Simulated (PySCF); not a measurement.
**Single-point calculation of NaBr**

NaBr, computed with HF/3-21G, RHF (PySCF 2.14.0).

The geometry comes from this level: PBE0-D4/def2-TZVP.

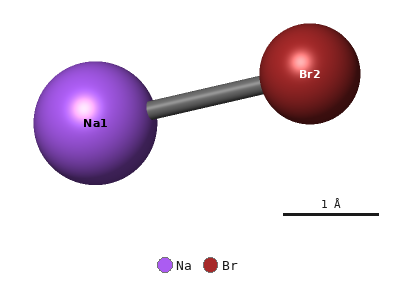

*The input geometry (ball-and-stick view, seen at a tilt; atoms are numbered from 1 in the order of the input). Sticks mark near contacts.*

Bond lengths as drawn: Br–Na 2.51 Å.

The input (job.py):
```python
from pyscf import gto, scf

molecule = gto.Mole()
molecule.atom = '''
Na     1.067110    -0.379380     0.537360
Br    -1.067110     0.379380    -0.537360
'''
molecule.basis = '3-21g'
molecule.verbose = 3
molecule.max_memory = 1860
molecule.build()

mf = scf.RHF(molecule)
mf.conv_tol = 1e-10
mf.kernel()
if not mf.converged:
    mf = mf.newton().run(mf.mo_coeff, mf.mo_occ)

e_final = mf.e_tot
print('E(%s) = %.9f' % ('HF', e_final))
```

Hardware: 1 thread of Arm Neoverse V1, 24 GiB of memory available, shared host.

Command:
```bash
OMP_NUM_THREADS=1 python job.py
```

The program's output:
```
converged SCF energy = -2720.98415911571
E(HF) = -2720.984159116
```

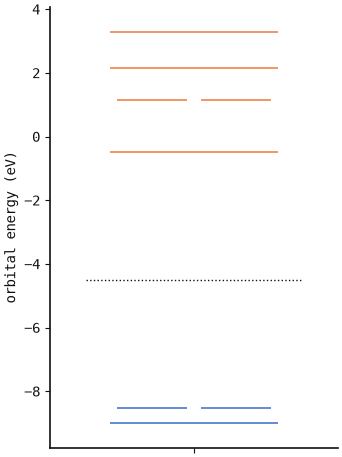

*Orbital energies near the frontier; the dotted line parts filled from empty levels, and levels within 0.02 eV of each other stand side by side.*

Highest filled −8.52 eV, lowest empty −0.47 eV, 8.05 eV apart.

Summary:

| quantity | value |
| --- | --- |
| outcome | converged |
| total energy | −2720.984159 hartree |
| basis functions | 35 |
| HOMO | −8.52 eV |
| LUMO | −0.47 eV |
| dipole moment | 9.54 D |
| wall time | 0.68 s |
| peak memory | 0.1 GiB |
